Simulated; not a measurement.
# Run report: BaThO3, single-point calculation

The run: single-point calculation of BaThO3 (5 atoms in the cell). Method and program: DFT PBEsol, scalar-relativistic, plane waves, PAW, no spin polarisation.

It belongs to a series of runs on one base structure; here: volume 18.754 Å³/atom.

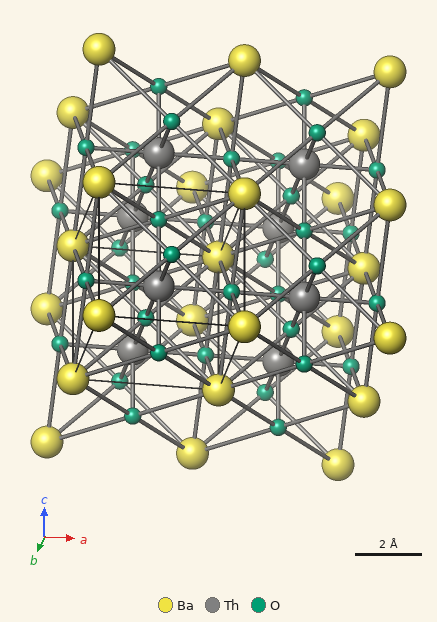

*The structure as given in the input (ball-and-stick view of the cell of the calculation, repeated 2 × 2 × 2, seen at an oblique angle).*

### Input
```yaml
crystal:
  lattice:
    - [4.5431305412, 0.0, 0.0]
    - [0.0, 4.5431305412, 0.0]
    - [0.0, 0.0, 4.5431305412]
  atoms:
    - { symbol: Ba, position: [0.0, 0.0, 0.0] }
    - { symbol: Th, position: [0.5, 0.5, 0.5] }
    - { symbol: O, position: [0.0, 0.5, 0.5] }
    - { symbol: O, position: [0.5, 0.5, 0.0] }
    - { symbol: O, position: [0.5, 0.0, 0.5] }
basis:
  ecutwfc: 420
  ecutrho_ratio: 4
kpoints:
  mp_grid: { grid: [6, 6, 6] }
hamiltonian:
  xc: pbesol
scf:
  occupations: { method: gaussian, width: 0.05 }
output:
  forces: true
  stress: true
  eigenvalues: true
```

Run as:
```bash
dft run input.yaml --threads 4 --pin off --max-ram 8192MiB --backend cpu --events-out ev --progress --plain --runs-dir out
```

### The program's output
```
Engine: dft, aarch64-unknown-linux-gnu
Pseudopotentials: kind: paw
Pseudopotential: Ba, paw, valence charge 10, recommended cutoff 420 eV (normal), Ba.paw
Pseudopotential: Th, paw, valence charge 12, recommended cutoff 420 eV (normal), Th.paw
Pseudopotential: O, paw, valence charge 6, recommended cutoff 420 eV (normal), O.paw
Functional definition: PBEsol
  exchange = pbesol_x
  correlation = pbesol_c
Crystal: 5 atoms, lattice volume = 93.770 Å³
Basis set: ecut = 420 eV, 1839 PW (Γ), exchange–correlation on 64×64×64 points (8 copies of the dense FFT grid, shifted against one another)
Bands: 25, of which v1, the nominal top of the filled ones, is band 20 counted from 1 (19 counted from 0)
Symmetry: 48 space group operations
Space group: Pm-3m (ITA 221), of the structure as read, at distance tolerance 4.5e-5 Å
k-points: 20 of 216
Non-local potential: Ba, projectors of the file, l = 0: 3, l = 1: 2, l = 2: 2, l = 3: 2
Non-local potential: Th, projectors of the file, l = 0: 3, l = 1: 2, l = 2: 2, l = 3: 3
Non-local potential: O, projectors of the file, l = 0: 2, l = 1: 2, l = 2: 1
PAW form: soft (Blöchl's): semilocal exchange-correlation on the pseudo side does not see the compensation charge
PAW frozen core: Ba, regenerated for the run's functional, and the local potential with it (the file was generated under x = pbe(κ = 0.804, μ = 0.2195149727645171), c = pbe(β = 0.06672455060314922))
PAW frozen core: Th, regenerated for the run's functional, and the local potential with it (the file was generated under x = pbe(κ = 0.804, μ = 0.2195149727645171), c = pbe(β = 0.06672455060314922))
PAW frozen core: O, regenerated for the run's functional, and the local potential with it (the file was generated under x = pbe(κ = 0.804, μ = 0.2195149727645171), c = pbe(β = 0.06672455060314922))
PAW one-centre angular grid: Ba, 194 points (default); XC on 64 Gauss nodes
PAW one-centre angular grid: Th, 590 points (default); XC on 64 Gauss nodes
PAW one-centre angular grid: O, 110 points (default); XC on 64 Gauss nodes
Initial density: superposition of atomic densities (neutral atoms: chi_scale 0, normalization atom), corrected by the library's trained network
Initial wavefunctions: pseudopotential atomic-orbital guess
Functional: x = pbesol(κ = 0.804, μ = 0.12345679012345678), c = pbesol(β = 0.046)
SCF iter   1: F=—  HF=-20610.125340 eV  |F-HF|=—  |Δ(HF+E_count)|=         —  Δρ=1.53e-2  dr2=1.98e-1  ethr=1.77e-3  ⟨swp⟩=7.2  Hψ=2778  notcnv=0
preconditioner: auto → Resta (q_TF=auto, 2.367 Å⁻¹)  ε∞=4.3  [insulator: Δε(μ)=2.854 eV  Ē_g=12.681 eV  σ=0.050 eV  W_gap=1.00  n_scr=18 (ndim 8)  ℏωp=23.0 eV  f_vac=0.002  D(μ)=0.00/eV (n_scr^D=0)  ε∞_Penn≈4.3]
SCF iter   2: F=—  HF=-20610.081037 eV  |F-HF|=—  |Δ(HF+E_count)|=   4.43e-2  Δρ=5.26e-3  dr2=1.84e-2  ethr=4.96e-4  ⟨swp⟩=2.8  Hψ=1040  notcnv=0  defer=19
SCF iter   3: F=—  HF=-20610.077067 eV  |F-HF|=—  |Δ(HF+E_count)|=   3.97e-3  Δρ=1.11e-3  dr2=1.40e-3  ethr=4.59e-5  ⟨swp⟩=2.1  Hψ=771  notcnv=0  defer=20
SCF iter   4: F=—  HF=-20610.076896 eV  |F-HF|=—  |Δ(HF+E_count)|=   1.71e-4  Δρ=4.04e-4  dr2=1.10e-4  ethr=3.50e-6  ⟨swp⟩=2.5  Hψ=883  notcnv=0  defer=20
SCF iter   5: F=—  HF=-20610.076875 eV  |F-HF|=—  |Δ(HF+E_count)|=   2.11e-5  Δρ=5.23e-5  dr2=4.04e-6  ethr=2.74e-7  ⟨swp⟩=2.1  Hψ=752  notcnv=0  defer=20
SCF iter   6: F=—  HF=-20610.076715 eV  |F-HF|=—  |Δ(HF+E_count)|=   1.60e-4  Δρ=2.25e-5  dr2=7.31e-7  ethr=1.01e-8  ⟨swp⟩=2.4  Hψ=880  notcnv=0  defer=18
SCF iter   7: F=-20610.076715 eV  HF=-20610.076715 eV  |F-HF|=2.55e-8  |Δ(HF+E_count)|=   3.84e-8  Δρ=4.72e-6  dr2=3.67e-8  ethr=2.50e-10  ⟨swp⟩=9.1  Hψ=2613  notcnv=0
SCF 1 converged in 7 iterations: F = -20610.076715 eV  dr2 = 3.67e-8
  greatest PAW one-centre occupation: 0.981 electrons in one spin orbital (limit 2), on the Th atom at site 1 (counted from 0), in its partial waves of l = 0
SCF converged after 7 iterations
Free energy (F): -20610.076715 eV
Harris-Foulkes:  -20610.076715 eV  (|F-HF|=2.55e-8)
Internal energy: -20610.076715 eV  (E = F + TS)
E sigma→0 (E₀):  -20610.076715 eV
Fermi energy:    10.938375 eV
--- Per-component energies (eV) ---
  E_band       = -42.897535
  E_kinetic    = 923.613547
  E_local      = -1792.820627  (includes V_loc(G=0)·N_el)
  E_nonlocal   = 363.882435
  E_hartree    = 625.698306
  E_xc         = -774.806875
  E_vxc        = -597.992662  (∫ρ·V_xc dr)
  E_paw        = -17470.856986  (= ΣΔE_a)
  E_vpaw       = -190.991659  (= ΣTr[D̂ρ^β])
  E_aug_tail   = 0.007244  (compensation charges beyond the density's cutoff)
  E_ewald      = -2485.188385
  E_core_change = 0.394625  (= ΣΔE_core)
  E_smearing   = -0.000000  (= −TS)
  E_closure    = -0.000000  (closes the sum)
  Σ components = -20610.076715   (vs F -20610.076715, Δ=0.00e0)
--- Forces (eV/Å), atoms counted from 1 ---
  atom   1  Ba    -0.00000000    -0.00000000    -0.00000000
  atom   2  Th     0.00000000    -0.00000000    -0.00000000
  atom   3  O      0.00000000     0.00000000     0.00000000
  atom   4  O      0.00000000    -0.00000000     0.00000000
  atom   5  O      0.00000000    -0.00000000     0.00000000
  max |Σ_I F_I| component: 4.42e-29 eV/Å
--- Stress (GPa, compression-positive) ---
       -0.011838      -0.000000       0.000000
        0.000000      -0.011838       0.000000
        0.000000       0.000000      -0.011838
  P = ⅓ Tr σ = -0.0118 GPa (-0.118 kbar)
--- Band table (eV; the first three rows and the last of 20) ---
  k-point 0: bands = ["-26.7297", "-17.6444", "-7.0211", "-7.0211", "-6.8413", "-5.5914", "-5.5914", "-5.5914", "-2.6667", "-2.6667", "-2.6667", "7.5271", "7.5271", "7.5271", "7.5706", "7.5706", "7.5706", "9.4143", "9.4143", "9.4143", "12.4616", "12.5294", "12.5294", "12.9711", "12.9711"]
  k-point 1: bands = ["-26.7263", "-17.6417", "-7.7386", "-7.0184", "-6.9251", "-5.5753", "-5.5753", "-4.4993", "-2.6749", "-2.6749", "-2.6456", "7.3321", "7.3952", "7.4187", "7.4187", "7.5029", "7.5029", "8.7117", "9.3604", "9.3604", "12.8181", "12.8544", "13.0342", "13.0905", "13.3736"]
  k-point 2: bands = ["-26.7194", "-17.6365", "-8.4993", "-7.0129", "-6.9871", "-5.5425", "-5.5425", "-3.0098", "-2.6921", "-2.6921", "-2.5607", "6.6555", "7.1605", "7.2437", "7.2437", "7.3485", "7.3485", "7.5340", "9.2698", "9.2698", "13.4250", "13.4656", "13.5369", "14.3003", "14.3003"]
  k-point 19: bands = ["-26.6891", "-17.6077", "-8.7565", "-8.7565", "-8.7565", "-2.9358", "-2.9358", "-2.9358", "-2.0638", "-2.0638", "-2.0638", "5.7521", "5.7521", "6.2791", "6.2791", "6.2791", "6.6137", "8.5141", "8.5141", "8.5141", "13.3195", "13.3195", "13.3195", "14.2557", "15.0584"]
```

### Key numbers

```csv
quantity,value
outcome,converged
space group (tolerance 0.01 Å),Pm-3m (221)
electrons treated,40
free energy,−20610.0767 eV
Fermi energy,10.938 eV
gap on the k-point mesh,3.05 eV
pressure,−0.01 GPa
largest force (length of the vector),under 0.001 eV/Å
hardware,"4 threads of Arm Neoverse V1, 24 GiB of memory available, shared host"
wall time,1.2 s (CPU time 4 s)
peak memory,0.43 GiB
```

### Remarks

Spin–orbit coupling is left out, which matters for Th.
